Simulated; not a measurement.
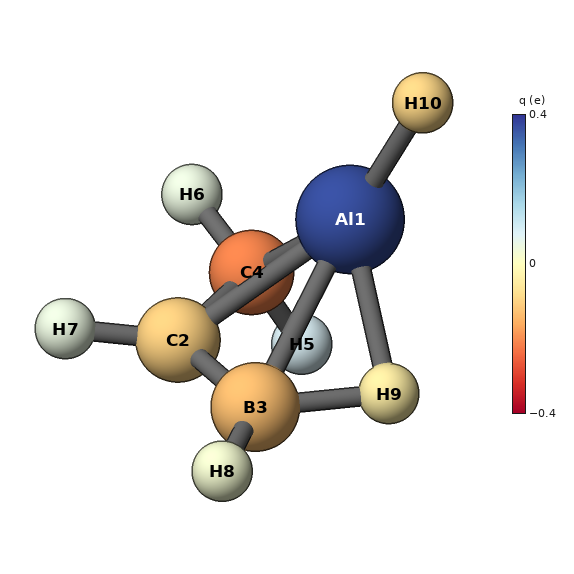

Atoms are coloured by their Mulliken charges. The geometry was computed by an optimisation with PBE-D4/def2-SVP. No frequency run is at hand to confirm it as a minimum. Level of theory: RKS PBE-D4/def2-SVP.

### Which atom carries the highest charge (most positive or least negative)?

Al1 (0.36 e).

### And the lowest?

C4 (−0.21 e).

List the Mulliken charges.

| atom | value (e) |
| --- | --- |
| Al1 | 0.36 |
| C2 | −0.10 |
| B3 | −0.13 |
| C4 | −0.21 |
| H5 | 0.08 |
| H6 | 0.05 |
| H7 | 0.05 |
| H8 | 0.03 |
| H9 | −0.04 |
| H10 | −0.09 |

Mulliken values depend strongly on the basis set and can even reverse the polarity of a bond.

Run time: the run behind this (10 atoms in its input) took 19 s of wall time on 2 threads of AMD EPYC 9R45. The host was shared, and the program was a development build.
